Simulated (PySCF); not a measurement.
## Electronic structure of C₆H₂₀Al₂N₂ in real space

Input

```
{"job": {"kind": "nmr", "xc": "PBE0", "basis": {"default": "pcSseg-1", "Al": "pcSseg-2"}}, "charge": 0, "multiplicity": 1}
Al    -0.106794     0.635451     1.283098
C     -1.601723     1.908744     1.155086
C      0.961201     0.379917     2.918242
N      1.103344     0.841617    -0.265364
C      1.014385     2.055925    -1.080063
Al     0.485567    -0.872671    -1.032581
C     -0.634888    -0.541628    -2.615695
C      1.959103    -2.178959    -1.000045
N     -0.644685    -1.125619     0.567417
C     -2.070981    -1.413843     0.394338
H     -2.084456     1.906327     0.162590
H     -2.390798     1.687234     1.894218
H     -1.274144     2.944707     1.348423
H      1.750882    -0.382327     2.792276
H      0.342189     0.057545     3.773379
H      1.465750     1.309982     3.232605
H      2.067471     0.731080     0.054799
H      1.288340     2.959355    -0.510571
H     -0.017434     2.192561    -1.432510
H      1.661101     2.006193    -1.972005
H     -1.412279     0.221647    -2.439660
H     -0.035604    -0.193401    -3.474525
H     -1.155783    -1.456046    -2.947975
H      2.735505    -1.950291    -1.750424
H      1.604482    -3.200935    -1.219970
H      2.465442    -2.221810    -0.019292
H     -0.232023    -1.855856     1.150737
H     -2.241079    -2.375695    -0.117190
H     -2.537063    -0.630507    -0.219268
H     -2.608561    -1.439778     1.356680
```

Launched as:

```sh
OMP_NUM_THREADS=2 python probes_run.py task.json out
```

Geometry: PBE0-D3(BJ)/def2-SVP.

These are results of PBE0/pcSseg-1 Al:pcSseg-2, SCF density, gas phase, non-relativistic (PySCF 2.14.0), not measurements.

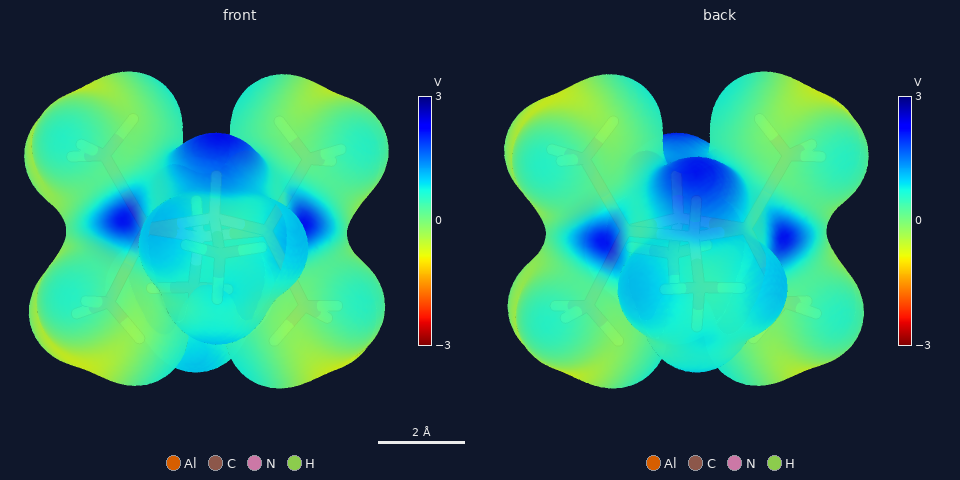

Figure 1. The molecular electrostatic potential painted on the density surface at 0.004 e/bohr³, seen from the front and from behind; the colour scale runs from red (negative) to blue (positive).

### Where is the surface potential most negative and most positive?

The most negative region (about −0.7 V) lies over C2, C3, C7 and C8, the most positive (about +2.2 V) over Al1, Al6, H17 and H27.

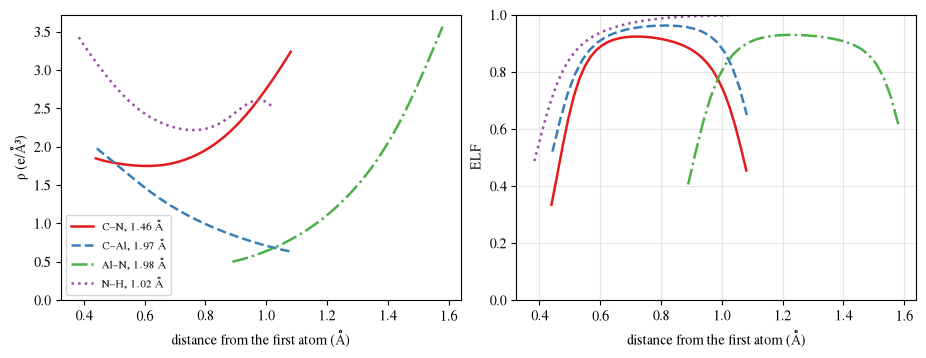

Figure 2. Electron density and ELF along straight lines between neighbouring atoms. The curves leave out the atomic cores.

### What can be read from the curves?

C–N (1.46 Å): ρ at the midpoint is about 1.8 e/Å³; the ELF peaks at about 0.90 between the atoms (a shared electron pair).
C–Al (1.97 Å): the density is about 0.73 e/Å³ at the midpoint; the ELF peaks at about 0.95 between the atoms (a polar covalent bond).
Al–N (1.98 Å): ρ is about 0.62 e/Å³ halfway; the ELF peaks at about 0.95 in the valence shell of N, 0.7 Å from its nucleus, and is about 0.80 at the midpoint.
N–H (1.02 Å): ρ at the midpoint is about 2.8 e/Å³; the ELF climbs to about 1 towards the hydrogen, as it does in any bond to H: an ordinary covalent bond to hydrogen.

The PBE0/pcSseg-1 Al:pcSseg-2 NMR shielding run behind this (30 atoms in its input) took 89 s (wall time) on 2 threads of AMD EPYC 7R43, with a peak memory of 2.4 GiB. The host was shared with other jobs.
